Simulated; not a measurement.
HCl: several calculations on one system

**1. Relaxation**

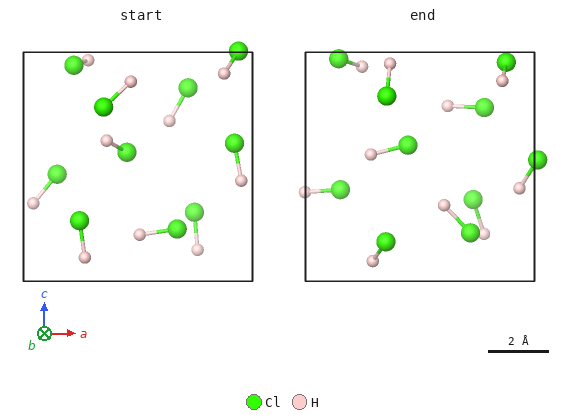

The structure of an amorphous cell of composition HCl before (left) and after (right) a relaxation, at one scale.

Style: ball-and-stick. Shown: the cell of the calculation, along the b axis.

The cell holds 10 HCl. The run prepares the start of a later molecular dynamics calculation, from a guessed geometry.

Computed with DFT PBE-D3(BJ), scalar-relativistic, plane waves, PAW. (plane-wave cutoff 420 eV; k-point mesh 1 × 1 × 1; occupations fermi dirac; smearing width 0.05 eV; no spin polarisation; atoms relaxed in a fixed cell; force threshold 0.3 eV/Å; at most 15 steps)

What changed between the two?

Answer. The atom that moves furthest is an H atom (1.27 Å along [2 −1 3]). By element the largest moves are H 1.27 Å, Cl 1.09 Å. The cell stays as it was. Near-neighbour distances that change, for instance: Cl–H 1.280 → 1.327 Å. After 11 accepted moves (12 points after the start) the energy has fallen by 90.9 meV per atom. Largest force component: 0.64 eV/Å at the start, 0.18 eV/Å at the end. 1 step only repeated the SCF at the same geometry. The run took 28 s on 1 thread of Arm Neoverse V1 (shared host), peak memory 0.4 GiB.

Limits of the set-up: the periodic images lie only 7.7 Å apart, so the values are limited by the cell's size.

**2. Dynamics**

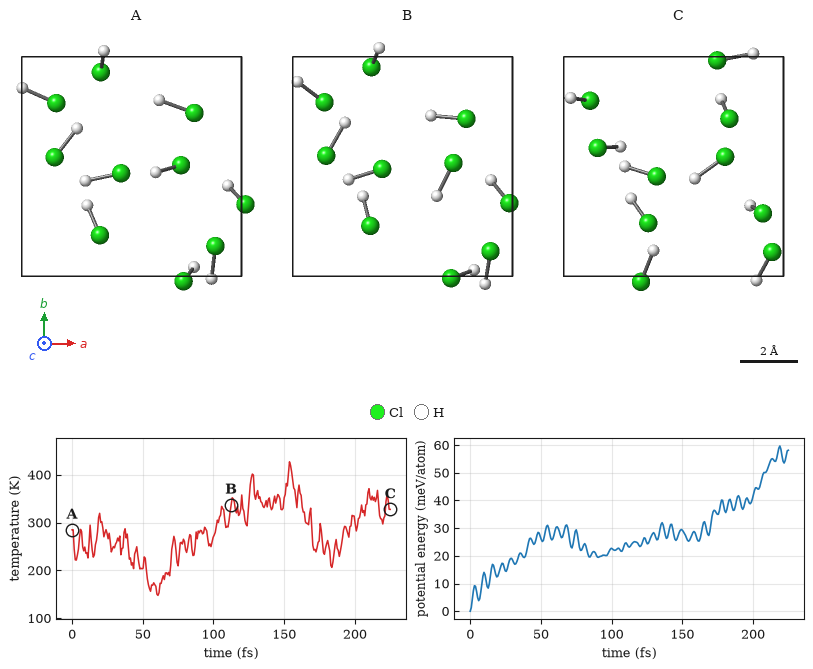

Molecular dynamics of a periodic cell with 10 HCl at 1.319 g/cm³, 225 fs long. Frames (A at 0 fs, B at 112 fs, C at 225 fs) and the history of the run. A ball-and-stick model of the simulation cell, seen along the c axis. Atoms that leave the cell re-enter on the other side.

Theory: DFT PBE-D3(BJ), scalar-relativistic, plane waves, PAW. Run with plane-wave cutoff 420 eV; k-point mesh 1 × 1 × 1; Fermi-Dirac smearing 0.05 eV; Langevin thermostat (NVT); set temperature 300 K; time step 0.75 fs; friction 0.02 per fs.

**Describe the run.**

Over the second half the temperature averages 320 K (spread ±45 K). The potential energy still changes at the end, so equilibrium isn't shown. The potential energy in the second half lies on average 35.6 meV per atom above the first frame. In the second half of the run the atoms are, in the root-mean-square, this far from where they began (common drift taken out): H 0.75 Å, Cl 0.42 Å. The heavy atoms stay within a fraction of a molecule's size of their starting places, while the hydrogen atoms travel further, as molecules turn; so short a run doesn't tell a liquid from a solid.

Limits of the set-up: the periodic images lie only 7.7 Å apart, so the values are limited by the cell's size.

The run took 9 min on 1 thread of Arm Neoverse V1, on a shared host, peak memory 0.47 GiB.

**3. Dynamics**

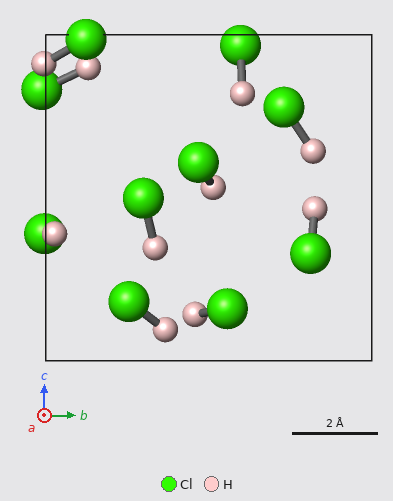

Starting frame of a dynamics run of a periodic cell with 10 HCl at 1.319 g/cm³. It starts from the last geometry of an earlier run, with fresh velocities. The picture is a ball-and-stick view of the simulation cell, seen along the a axis.

Theory: DFT PBE-D3(BJ), scalar-relativistic, plane waves, PAW.

The input:
```yaml
crystal:
  lattice:
    - [7.713845, 0.0, 0.0]
    - [0.0, 7.713845, 0.0]
    - [0.0, 0.0, 7.713845]
  atoms:
    - { symbol: Cl, position: [0.36867368, 0.98369289, 0.82832961] }
    - { symbol: H, position: [0.42557884, 1.12651526, 0.89571231] }
    - { symbol: Cl, position: [0.71577195, 0.99243568, 0.38617642] }
    - { symbol: H, position: [0.88034477, 1.02309462, 0.38549928] }
    - { symbol: Cl, position: [0.4017611, 0.25118964, 0.17782993] }
    - { symbol: H, position: [0.32374267, 0.36303289, 0.09189092] }
    - { symbol: Cl, position: [0.13694091, 0.80852874, 0.32541659] }
    - { symbol: H, position: [0.04831728, 0.82116919, 0.46220116] }
    - { symbol: Cl, position: [0.77135231, 0.72644922, 0.77409609] }
    - { symbol: H, position: [0.73332132, 0.8162864, 0.6394358] }
    - { symbol: Cl, position: [0.92394849, 0.29540496, 0.49496974] }
    - { symbol: H, position: [0.86597573, 0.33178615, 0.34295884] }
    - { symbol: Cl, position: [0.44048032, 0.46409603, 0.60486443] }
    - { symbol: H, position: [0.29537083, 0.50958607, 0.52820955] }
    - { symbol: Cl, position: [0.17147164, 0.59345236, 0.96378629] }
    - { symbol: H, position: [0.27516045, 0.59946427, 0.81588674] }
    - { symbol: Cl, position: [0.75176077, 0.55316186, 0.15588044] }
    - { symbol: H, position: [0.61393515, 0.4539533, 0.13862245] }
    - { symbol: Cl, position: [0.96650862, 0.11956338, 0.98227749] }
    - { symbol: H, position: [0.89476061, -0.00975349, 0.90764008] }
basis:
  ecutwfc: 420.0
kpoints:
  mp_grid: { grid: [1, 1, 1] }
hamiltonian:
  xc: pbe
  dispersion: d3bj
scf:
  occupations: { method: fermi_dirac, width: 0.05 }
  lower_state_search: "off"
md:
  timestep: 0.75
  n_steps: 400
  ensemble: nvt_langevin
  temperature: 300.0
  initial_velocities: maxwell_boltzmann
  seed: 267169
  friction: 0.05
```

Launched with:
```bash
dft run input.yaml --threads 1 --pin off --max-ram 3072MiB --backend cpu --events-out ev --progress --plain --runs-dir out
```

> What does the trajectory do?

Over the second half the temperature averages 307 K (spread ±52 K). The potential energy still changes at the end, so equilibrium isn't shown. The potential energy in the second half lies on average 28.7 meV per atom below the first frame. In the second half of the run the atoms are, in the root-mean-square, this far from where they began (common drift taken out): H 0.69 Å, Cl 0.37 Å. The heavy atoms stay within a fraction of a molecule's size of their starting places, while the hydrogen atoms travel further, as molecules turn; so short a run doesn't tell a liquid from a solid.

Along the run (each row but the first and the last is the mean over the interval that it begins):

```json
{"time (fs)": "0.0", "potential energy (meV/atom)": "0.0", "T (K)": "285"}
{"time (fs)": "30.0", "potential energy (meV/atom)": "-15.6", "T (K)": "295"}
{"time (fs)": "60.0", "potential energy (meV/atom)": "-25.0", "T (K)": "292"}
{"time (fs)": "90.0", "potential energy (meV/atom)": "-31.9", "T (K)": "266"}
{"time (fs)": "120.0", "potential energy (meV/atom)": "-30.6", "T (K)": "266"}
{"time (fs)": "150.0", "potential energy (meV/atom)": "-25.2", "T (K)": "330"}
{"time (fs)": "180.0", "potential energy (meV/atom)": "-28.2", "T (K)": "300"}
{"time (fs)": "210.0", "potential energy (meV/atom)": "-26.9", "T (K)": "309"}
{"time (fs)": "240.0", "potential energy (meV/atom)": "-33.3", "T (K)": "289"}
{"time (fs)": "270.0", "potential energy (meV/atom)": "-29.9", "T (K)": "310"}
{"time (fs)": "300.0", "potential energy (meV/atom)": "-23.8", "T (K)": "233"}
```

The paths of the atoms:

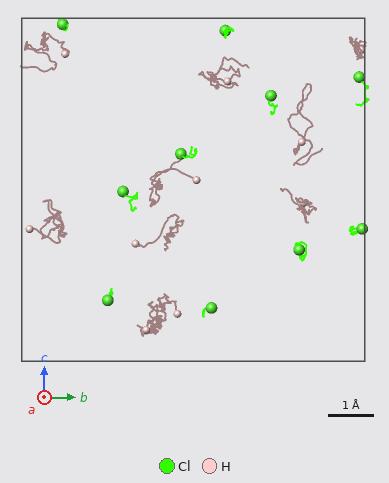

Limits of the set-up: the periodic images lie only 7.7 Å apart, so the values are limited by the cell's size.

Cost: 13 min on 1 thread of Arm Neoverse V1, on a shared host, peak memory 0.48 GiB.
